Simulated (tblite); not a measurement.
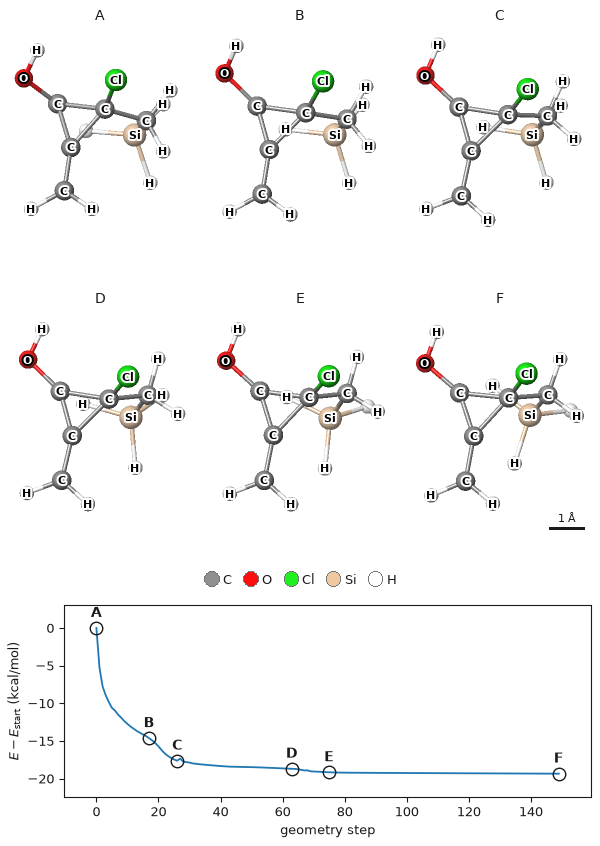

Frames of a relaxation of C₅H₈ClOSi (multiplicity 2), marked on the history of the run. A ball-and-stick model, seen from a free direction.

Theory: GFN2-xTB geometry optimisation, gas phase (tblite 0.8.0). 

Question: What happens along the run?

Answer: Over 149 geometry steps the energy falls by 19.3 kcal/mol. The atom that moves furthest after the best rigid fit is an H atom (1.09 Å). By element the largest moves are H 1.09 Å, Cl 0.52 Å, C 0.51 Å, O 0.45 Å, Si 0.17 Å. Near-neighbour distances that change, for instance: C–C 1.488 → 1.367 Å, C–O 1.398 → 1.328 Å, C–Si 1.846 → 1.907 Å, C–Cl 1.785 → 1.846 Å. Bond angles that change, for instance: C–C–O 113.2° → 148.7°, O–C–C 119.5° → 145.8°, C–C–C 113.5° → 125.2°. Among other motions, torsion angles change about C–Si by about 60°. From step 0 to 17: a C atom moves most (0.35 Å), energy −14.6 kcal/mol. From step 17 to 26: an H atom moves most (0.56 Å), energy −2.99 kcal/mol. From step 26 to 63: an H atom moves most (0.40 Å), energy −1.07 kcal/mol. From step 63 to 75: H atoms move most (0.36 Å), energy −0.47 kcal/mol. From step 75 to 149: an H atom moves most (0.38 Å), energy −0.18 kcal/mol.

| step | E − E(0), kcal/mol |
| --- | --- |
| 0 | 0.00 |
| 1 | -5.30 |
| 2 | -7.75 |
| 3 | -8.93 |
| 4 | -9.83 |
| 5 | -10.59 |
| 6 | -10.97 |
| 7 | -11.50 |
| 8 | -11.91 |
| 9 | -12.36 |
| 10 | -12.73 |
| 17 | -14.63 |
| 25 | -17.44 |
| 32 | -18.02 |
| 39 | -18.30 |
| 47 | -18.44 |
| 54 | -18.52 |
| 61 | -18.66 |
| 69 | -19.02 |
| 76 | -19.17 |
| 83 | -19.21 |
| 90 | -19.23 |
| 98 | -19.24 |
| 105 | -19.26 |
| 112 | -19.27 |
| 120 | -19.29 |
| 127 | -19.30 |
| 134 | -19.32 |
| 142 | -19.33 |
| 149 | -19.34 |

Cost: the GFN2-xTB geometry optimisation behind this (16 atoms in its input) took 0.97 s (wall time) on one thread of Arm Neoverse V2, with a peak memory of 0.18 GiB. The host was shared with other jobs, which can slow a run.
